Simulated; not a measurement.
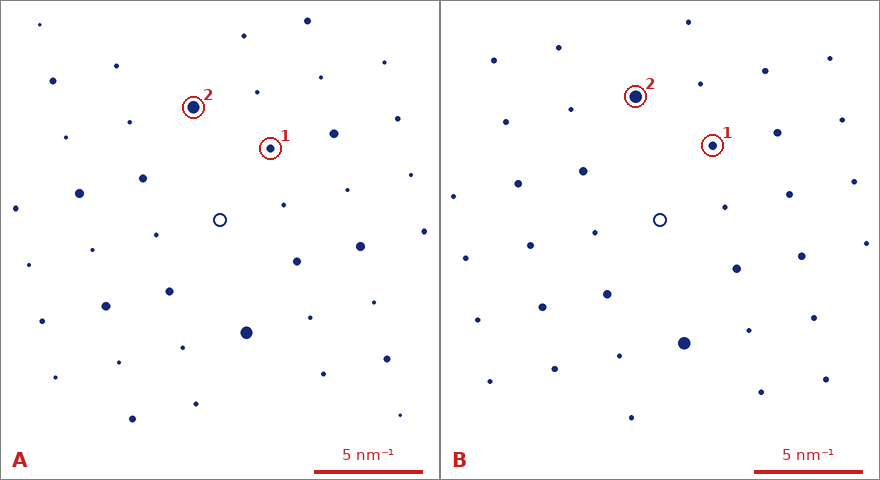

Kinematic electron diffraction patterns (120 kV, B = 0.5 Å², same scale) along [101] of the run's own cell, for the start and the end of one relaxation of ZnSiCl with DFT, PAW plane waves, pbe. k mesh 8×8×5. The start is a generated model structure, and the relaxation ends in the nearest stationary point of its symmetry, not necessarily the ground state. Spot 1 is -1 -1 1 and spot 2 is 0 -2 0 in both.

Start structure:

```
CELL_PARAMETERS angstrom
3.72365 0.00000 0.00000
0.00000 3.72365 0.00000
0.00000 0.00000 7.05483
ATOMIC_POSITIONS crystal
Zn 0.00000 0.50000 0.17100
Zn 0.50000 0.00000 0.82900
Si 0.00000 0.00000 0.00000
Si 0.50000 0.50000 0.00000
Cl 0.00000 0.50000 0.65000
Cl 0.50000 0.00000 0.35000
```

> Which pattern belongs to the start structure, and which to the relaxed one?

A is the start: its cell gives d(1) = 2.467 Å, d(2) = 1.862 Å and an angle of 48.5°. B is the relaxed structure, with d(1) = 2.363 Å (-4.2 %), d(2) = 1.714 Å (-8.0 %) and 46.4°.

> Name reflections whose intensity changes strongly on relaxation.

2 0 -2 goes from 0.39 to 8.8 % of the strongest spot; 2 1 -2 goes from 26 to 14 % of the strongest spot.

> Summarise the relaxation behind the change.

The volume changed by +27.9 % to 20.85 Å³ an atom; with the mean shift removed, the atoms moved by up to 0.42 Å relative to the cell; the space group stayed P4/nmm (No. 129); the free energy fell by 730 meV an atom. Relaxed cell: a = 3.428 Å, b = 3.428 Å, c = 10.650 Å, α = 90.00°, β = 90.00°, γ = 90.00°.

Run time: the run behind this (6 atoms in its input) took 1.7 min of wall time on 2 threads (processor not recorded). Launch command: `dft run input.yaml --threads 2 --pin off --max-ram 3584MiB --backend cpu --events-out ev --progress --plain --runs-dir out`. The program was a development build.
